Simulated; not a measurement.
## Run report: SiNH5, geometry relaxation (part 2 of 2)

The same run, continued: SiNH5, multiplicity 3, SMILES [SiH3]N; FCI/ANO-RCC-MB, ROHF. The geometry comes from this level: PBE0-D4/def2-TZVP.

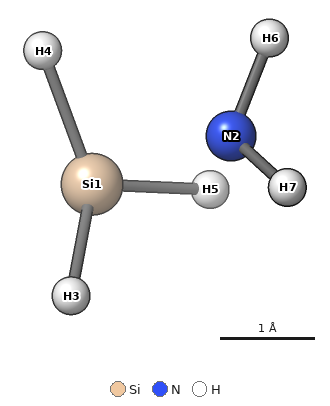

**Figure 1.** The geometry at step 15 of the log (ball-and-stick view, seen at a tilt; atoms are numbered from 1 in the order of the input).

Trajectory as extended XYZ, continued
```
7
Properties=species:S:1:pos:R:3:forces:R:3 step=5 energy=-9366.54061
Si   -0.8571   -0.6188   -0.8539    1.1091   1.0202   0.6612
N     0.5604    0.3892    0.5901    0.9405   0.7096   0.8649
H     0.3161   -1.6776   -0.4924   -0.7121  -0.1016  -0.2163
H    -1.7436    0.0324    0.3374   -0.1287  -0.5882  -0.4538
H    -0.3169    0.5197   -1.8588   -0.2833  -0.4791   0.2837
H     0.3708    1.2173    1.4000   -0.0565  -0.6178  -0.7330
H     1.6703    0.1378    0.8776   -0.8690   0.0569  -0.4066
7
Properties=species:S:1:pos:R:3:forces:R:3 step=6 energy=-9366.75437
Si   -0.8057   -0.5703   -0.8242    0.4035   0.3763   0.1941
N     0.5926    0.4254    0.5934   -0.1673  -0.1294  -0.1301
H     0.1755   -1.7001   -0.4881    0.1565  -0.4181  -0.0143
H    -1.7511   -0.1011    0.2876   -0.3954   0.0435   0.2124
H    -0.2615    0.5380   -1.7588    0.0439   0.1054  -0.1018
H     0.3750    1.2434    1.3559    0.0655  -0.0613  -0.1158
H     1.6751    0.1647    0.8342   -0.1067   0.0836  -0.0446
7
Properties=species:S:1:pos:R:3:forces:R:3 step=7 energy=-9366.80477
Si   -0.7657   -0.5448   -0.7793   -0.0146  -0.0082  -0.0167
N     0.5845    0.4269    0.5727   -0.0654  -0.2100   0.2519
H     0.1557   -1.7836   -0.5075    0.0562   0.1269   0.0940
H    -1.8311   -0.1328    0.2940    0.1443   0.0472   0.0565
H    -0.2033    0.5819   -1.7049    0.0511   0.0780  -0.0360
H     0.3855    1.2615    1.3215   -0.0593  -0.0387  -0.1853
H     1.6744    0.1908    0.8036   -0.1123   0.0048  -0.1643
7
Properties=species:S:1:pos:R:3:forces:R:3 step=8 energy=-9366.82276
Si   -0.7547   -0.5347   -0.7722   -0.0617  -0.1391   0.1283
N     0.5620    0.3903    0.5915    0.0526   0.1073  -0.0958
H     0.1710   -1.7699   -0.4910    0.0261   0.0411  -0.0054
H    -1.8144   -0.1221    0.3087    0.0318   0.0368  -0.0079
H    -0.1921    0.5951   -1.7041    0.0858   0.0837   0.0433
H     0.3662    1.2589    1.2938   -0.0683  -0.0638  -0.0306
H     1.6620    0.1824    0.7733   -0.0663  -0.0660  -0.0320
7
Properties=species:S:1:pos:R:3:forces:R:3 step=9 energy=-9366.82564
Si   -0.7507   -0.5358   -0.7600    0.0953   0.0437   0.1461
N     0.5495    0.3894    0.5613    0.0054  -0.0495   0.1232
H     0.1799   -1.7663   -0.4752   -0.0143  -0.0589  -0.0345
H    -1.8050   -0.1187    0.3243   -0.0664  -0.0152  -0.0132
H    -0.1524    0.6171   -1.6503   -0.0337   0.0562  -0.1990
H     0.3369    1.2491    1.2617    0.0001   0.0164  -0.0096
H     1.6418    0.1653    0.7380    0.0135   0.0073  -0.0130
7
Properties=species:S:1:pos:R:3:forces:R:3 step=10 energy=-9366.83012
Si   -0.7465   -0.5328   -0.7559    0.0241   0.0148   0.0314
N     0.5516    0.3864    0.5730    0.0069   0.0104  -0.0041
H     0.1809   -1.7705   -0.4798   -0.0049  -0.0014   0.0009
H    -1.8108   -0.1173    0.3225    0.0000  -0.0052  -0.0010
H    -0.1637    0.6154   -1.6745   -0.0032   0.0047  -0.0177
H     0.3416    1.2514    1.2692   -0.0094  -0.0135  -0.0058
H     1.6468    0.1673    0.7454   -0.0135  -0.0097  -0.0036
7
Properties=species:S:1:pos:R:3:forces:R:3 step=11 energy=-9366.83037
Si   -0.7414   -0.5290   -0.7511   -0.0065  -0.0055  -0.0042
N     0.5498    0.3860    0.5688    0.0117   0.0073   0.0131
H     0.1848   -1.7685   -0.4762    0.0026  -0.0015  -0.0021
H    -1.8075   -0.1146    0.3268   -0.0025   0.0027   0.0002
H    -0.1635    0.6177   -1.6786    0.0014   0.0005   0.0025
H     0.3350    1.2473    1.2672    0.0034  -0.0075  -0.0078
H     1.6428    0.1611    0.7431   -0.0101   0.0041  -0.0016
7
Properties=species:S:1:pos:R:3:forces:R:3 step=12 energy=-9366.83039
Si   -0.7421   -0.5296   -0.7515   -0.0002   0.0007  -0.0010
N     0.5501    0.3860    0.5696    0.0025   0.0013   0.0021
H     0.1844   -1.7691   -0.4769    0.0001  -0.0003   0.0002
H    -1.8083   -0.1149    0.3262    0.0000  -0.0001   0.0005
H    -0.1632    0.6176   -1.6776   -0.0002  -0.0003   0.0001
H     0.3359    1.2479    1.2670    0.0007  -0.0023  -0.0019
H     1.6432    0.1621    0.7432   -0.0029   0.0009   0.0001
7
Properties=species:S:1:pos:R:3:forces:R:3 step=13 energy=-9366.83057
Si   -0.7425   -0.5293   -0.7514   -0.0036   0.0049   0.0001
N     0.5550    0.3819    0.5676    0.0146   0.0004   0.0075
H     0.1842   -1.7707   -0.4876   -0.0004  -0.0009  -0.0018
H    -1.8022   -0.1181    0.3345    0.0023  -0.0007   0.0014
H    -0.1703    0.6235   -1.6747   -0.0009  -0.0008   0.0007
H     0.3324    1.2582    1.2447    0.0001  -0.0095  -0.0125
H     1.6434    0.1545    0.7669   -0.0120   0.0066   0.0045
7
Properties=species:S:1:pos:R:3:forces:R:3 step=14 energy=-9366.83224
Si   -0.7431   -0.5273   -0.7499   -0.0138   0.0038   0.0215
N     0.5686    0.3689    0.5641   -0.0261  -0.0808  -0.0894
H     0.1789   -1.7770   -0.5127   -0.0024  -0.0021  -0.0104
H    -1.7862   -0.1221    0.3556    0.0100  -0.0031  -0.0008
H    -0.1823    0.6369   -1.6650    0.0026   0.0063  -0.0018
H     0.3205    1.2715    1.1877   -0.0482   0.0963   0.0477
H     1.6435    0.1490    0.8203    0.0779  -0.0204   0.0331
7
Properties=species:S:1:pos:R:3:forces:R:3 step=15 energy=-9366.83701
Si   -0.7442   -0.5254   -0.7473   -0.0053   0.0218  -0.0040
N     0.5853    0.3527    0.5606   -0.0274  -0.0173  -0.0396
H     0.1690   -1.7851   -0.5438    0.0010  -0.0126  -0.0118
H    -1.7662   -0.1278    0.3792    0.0056  -0.0020   0.0144
H    -0.1945    0.6519   -1.6533   -0.0035  -0.0040   0.0109
H     0.3046    1.2886    1.1225   -0.0232   0.0244  -0.0123
H     1.6460    0.1451    0.8820    0.0527  -0.0104   0.0425
7
Properties=species:S:1:pos:R:3:forces:R:3 step=16 energy=-9366.83787
Si   -0.7438   -0.5252   -0.7469   -0.0082   0.0178  -0.0016
N     0.5865    0.3519    0.5592    0.0203  -0.0284  -0.0073
H     0.1691   -1.7863   -0.5489   -0.0012  -0.0053  -0.0110
H    -1.7630   -0.1293    0.3836    0.0072  -0.0034   0.0107
H    -0.1970    0.6543   -1.6511   -0.0046  -0.0009   0.0040
H     0.3035    1.2933    1.1116   -0.0144   0.0131  -0.0218
H     1.6447    0.1413    0.8926    0.0009   0.0071   0.0271
7
Properties=species:S:1:pos:R:3:forces:R:3 step=17 energy=-9366.84411
Si   -0.7447   -0.5188   -0.7414    0.0136  -0.1154  -0.0096
N     0.6236    0.3085    0.5594   -0.0084   0.2326   0.1119
H     0.1468   -1.8052   -0.6357   -0.0455   0.0170  -0.0302
H    -1.7092   -0.1481    0.4470    0.0156  -0.0229  -0.0016
H    -0.2306    0.6926   -1.6094    0.0117   0.0097  -0.0146
H     0.2902    1.3280    0.9151    0.0929  -0.0871  -0.0109
H     1.6239    0.1430    1.0651   -0.0799  -0.0338  -0.0451
7
Properties=species:S:1:pos:R:3:forces:R:3 step=18 energy=-9366.84381 accepted=F
Si   -0.7483   -0.5257   -0.7505   -0.0075  -0.0128   0.0347
N     0.6046    0.3393    0.5623    0.0301   0.0111   0.0201
H     0.1529   -1.7995   -0.5975    0.0078   0.0313  -0.0053
H    -1.7367   -0.1469    0.4127    0.0036   0.0051  -0.0009
H    -0.2161    0.6680   -1.6361    0.0022   0.0141   0.0004
H     0.3080    1.3254    1.0264   -0.0115  -0.0399  -0.0551
H     1.6356    0.1394    0.9827   -0.0248  -0.0089   0.0060
7
Properties=species:S:1:pos:R:3:forces:R:3 step=19 energy=-9366.84876
Si   -0.7457   -0.5237   -0.7438   -0.0053  -0.0003  -0.0089
N     0.6144    0.3229    0.5628    0.0007   0.0327   0.0170
H     0.1598   -1.7968   -0.6420    0.0025   0.0044   0.0014
H    -1.7088   -0.1714    0.4518    0.0016  -0.0076   0.0020
H    -0.2476    0.6953   -1.6128   -0.0005  -0.0041   0.0035
H     0.3324    1.3617    0.8995    0.0245  -0.0264  -0.0091
H     1.5954    0.1120    1.0846   -0.0235   0.0014  -0.0059
7
Properties=species:S:1:pos:R:3:forces:R:3 step=20 energy=-9366.84930
Si   -0.7463   -0.5243   -0.7444    0.0020   0.0003   0.0037
N     0.6114    0.3248    0.5632   -0.0065   0.0107   0.0015
H     0.1688   -1.7906   -0.6463    0.0006  -0.0024  -0.0022
H    -1.7074   -0.1832    0.4570   -0.0013  -0.0010  -0.0012
H    -0.2589    0.7001   -1.6104   -0.0033   0.0019  -0.0025
H     0.3546    1.3761    0.8780    0.0035  -0.0056  -0.0050
H     1.5778    0.0972    1.1028    0.0050  -0.0039   0.0058
7
Properties=species:S:1:pos:R:3:forces:R:3 step=21 energy=-9366.84883 accepted=F
Si   -0.7430   -0.5239   -0.7417   -0.0658  -0.0038  -0.0482
N     0.6132    0.3260    0.5664   -0.0151   0.0061  -0.0092
H     0.1734   -1.7911   -0.6607    0.0221   0.0321   0.0298
H    -1.7048   -0.1954    0.4639    0.0311   0.0004   0.0124
H    -0.2767    0.7063   -1.6099    0.0258  -0.0061   0.0270
H     0.3770    1.3929    0.8476    0.0150  -0.0452  -0.0069
H     1.5608    0.0852    1.1346   -0.0132   0.0165  -0.0050
7
Properties=species:S:1:pos:R:3:forces:R:3 step=22 energy=-9366.84940
Si   -0.7464   -0.5246   -0.7445    0.0057   0.0057   0.0050
N     0.6105    0.3249    0.5635    0.0131  -0.0032   0.0058
H     0.1733   -1.7881   -0.6506   -0.0015  -0.0030  -0.0026
H    -1.7044   -0.1885    0.4612   -0.0065  -0.0029  -0.0008
H    -0.2663    0.7034   -1.6089   -0.0026  -0.0009  -0.0034
H     0.3652    1.3832    0.8629    0.0012   0.0008  -0.0004
H     1.5681    0.0897    1.1164   -0.0093   0.0035  -0.0036
7
Properties=species:S:1:pos:R:3:forces:R:3 step=23 energy=-9366.84941
Si   -0.7463   -0.5239   -0.7438    0.0021  -0.0111  -0.0059
N     0.6111    0.3250    0.5639    0.0014  -0.0027   0.0065
H     0.1748   -1.7867   -0.6523   -0.0020  -0.0006  -0.0005
H    -1.7062   -0.1929    0.4622    0.0074   0.0062   0.0003
H    -0.2694    0.7049   -1.6086   -0.0017   0.0032   0.0040
H     0.3713    1.3866    0.8560    0.0001   0.0025   0.0008
H     1.5647    0.0870    1.1226   -0.0072   0.0025  -0.0053
7
Properties=species:S:1:pos:R:3:forces:R:3 step=24 energy=-9366.84942
Si   -0.7463   -0.5244   -0.7442    0.0002   0.0001   0.0003
N     0.6111    0.3247    0.5641   -0.0014  -0.0003  -0.0008
H     0.1741   -1.7876   -0.6531   -0.0002   0.0001  -0.0003
H    -1.7044   -0.1916    0.4626    0.0003   0.0000   0.0000
H    -0.2692    0.7049   -1.6081    0.0001  -0.0003   0.0000
H     0.3702    1.3861    0.8560    0.0001   0.0004   0.0003
H     1.5645    0.0879    1.1227    0.0008   0.0000   0.0005
```

This output came from the following input.

The input
```yaml
basis:
  gaussian:
    orbitals: ANO-RCC-MB.json
    fitting: {mean_field: def2-universal-jfit.json}
    nuclear_model: gaussian
crystal:
  periodic: [false, false, false]
  atoms:
    - symbol: Si
      position_ang: [-0.413010, -0.292700, -0.422350]
    - symbol: "N"
      position_ang: [0.611760, 0.348670, 0.801280]
    - symbol: H
      position_ang: [-0.018320, -1.706330, -0.653330]
    - symbol: H
      position_ang: [-1.813170, -0.217090, 0.068940]
    - symbol: H
      position_ang: [-0.367930, 0.402730, -1.743970]
    - symbol: H
      position_ang: [0.391580, 1.238230, 1.219480]
    - symbol: H
      position_ang: [1.609100, 0.226510, 0.729930]
magnetization: {spin_polarized: false, initial_magnetization: 2}
hamiltonian: {pseudopotentials: {relativity: none}}
correlation: {method: fci, electrons: outside_noble_gas}
relax: {}
```

Launch command:
```bash
dft run input.yaml --threads 1 --pin off --max-ram 3480MiB --events-out events.jsonl --progress --plain --runs-dir runs
```

Results in brief

- outcome: converged
- total energy: −344.225367 hartree
- SCF energy: −344.104107 hartree
- correlation energy: −0.121261 hartree
- basis functions: 19
- largest force: 0.002 eV/Å
- ⟨S²⟩: 2.000
- SCF solution under orbital rotations: stable
- hardware: 1 thread of Arm Neoverse V2, 24 GiB of memory available, shared host
- wall time: 7.8 min
- peak memory: 0.3 GiB

Settings noted for this run: partner set to triplet (from base).
